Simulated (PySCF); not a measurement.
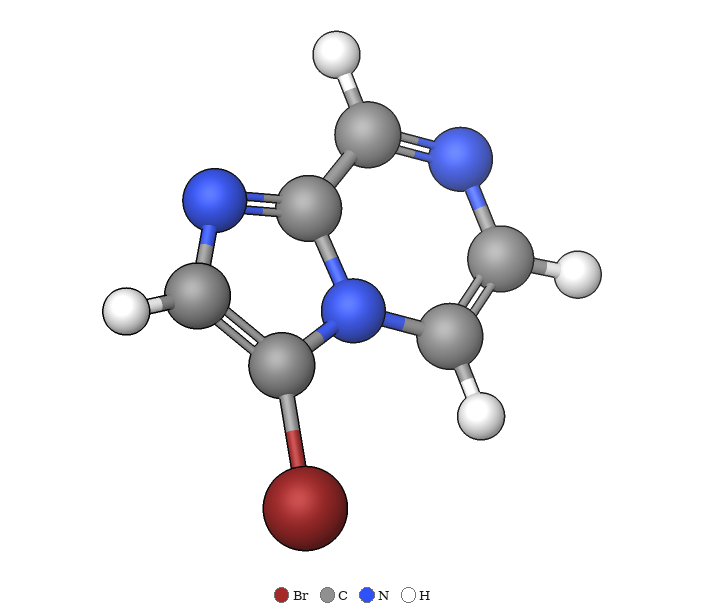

Ball-and-stick drawing of a structure. Double and triple bonds are drawn as two and three sticks.

The computed structure is the end point of a GFN2-xTB optimisation. No frequency run is at hand to confirm it as a minimum.

Question: What is the molecular formula?

Answer: C6H4BrN3, 14 atoms: 6 carbon, 4 hydrogen, 1 bromine and 3 nitrogen.

Question: Name some functional groups or characteristic bonds that it holds.

Answer: Among them: C–Br bond.

Question: What is the point group of this geometry?

Answer: Cs.

Question: Describe its rings.

Answer: Independent rings (smallest set): 1 of 5 members, 1 of 6 members, 2 of them aromatic.

The parts below concern this one geometry. Atoms keep their numbers from picture to picture.

**Dipole moment**

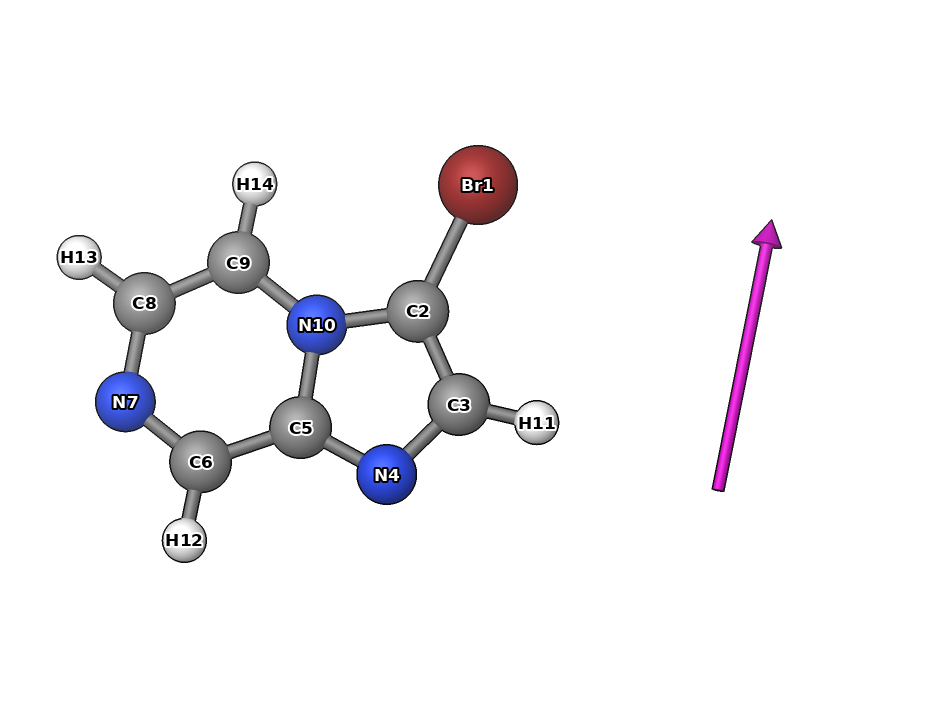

The arrow beside the molecule shows the direction of the dipole moment, from the negative to the positive end (its length means nothing). No frequency run is at hand to confirm it as a minimum. Properties computed with PBE0/pcSseg-1, gas phase (PySCF 2.14.0).

Question: Estimate the dipole moment.

Answer: 2.61 D; it points from the side of H12 to the side of Br1 (the outermost atoms at the two ends).

**NMR shielding**

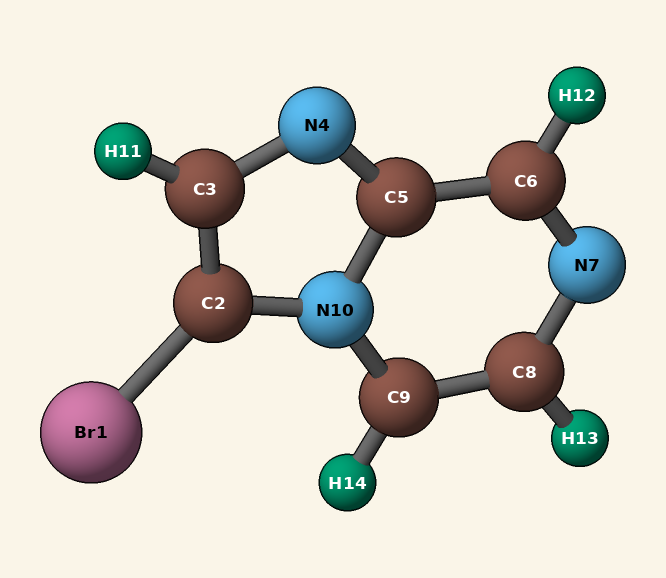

No frequency run is at hand to confirm it as a minimum. Level of theory: GIAO PBE0/pcSseg-1 NMR shielding, non-relativistic, gas phase (PySCF 2.14.0). Principal shieldings σ11 ≤ σ22 ≤ σ33, span Ω = σ33 − σ11, skew κ = 3(σiso − σ22)/Ω.

Give the shielding tensors of the C atoms.

```
atom    σ11    σ22    σ33  σiso      Ω      κ
  C2   15.9  101.4  102.6  73.3   86.7  −0.97
  C3  −32.8   43.1  122.1  44.1  154.9   0.02
  C5  −23.7   25.0  123.2  41.5  146.9   0.34
  C6  −55.1   29.7  137.3  37.3  192.4   0.12
  C8  −51.4   52.2  148.1  49.6  199.5  −0.04
  C9  −19.6   66.0  154.5  67.0  174.1   0.02
```

Shieldings and span in ppm.

**Ring current**

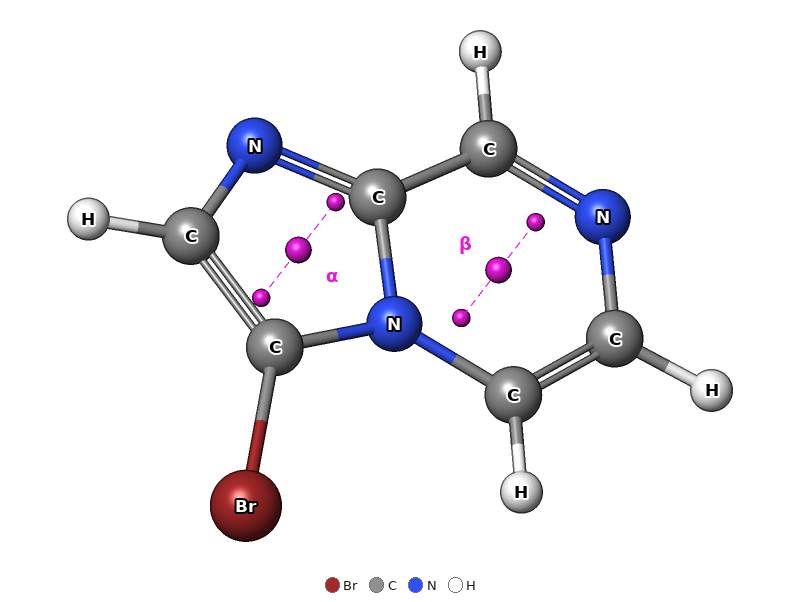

The small points mark where nucleus-independent chemical shifts (NICS) were computed: at the centre of each lettered ring and 1 Å above and below it. No frequency run is at hand to confirm it as a minimum. Level of theory: GIAO PBE0/pcSseg-1 NMR shielding, non-relativistic, gas phase (PySCF 2.14.0).

Give NICS(0), NICS(1) and the out-of-plane component NICS(1)zz for each ring (means of the two sides).

```
ring  members  NICS(0)  NICS(1)  NICS(1)zz
   α     C3N2    −16.3    −14.3      −37.3
   β     C4N2     −6.8     −9.4      −22.9
```

Values in ppm.

Question: What do the values say about the ring currents?

Answer: Ring α: diatropic, as in an aromatic ring. Ring β: diatropic, as in an aromatic ring. NICS is one index among several.

The geometry is semi-empirical. Around Br such bond lengths and angles can be off by a tenth of an ångström or more and by several degrees, and values that hang on the shape move with them.

Run time: the PBE0/pcSseg-1 NMR shielding run behind this (14 atoms in its input) took 42 s of wall time on one thread (processor not recorded).
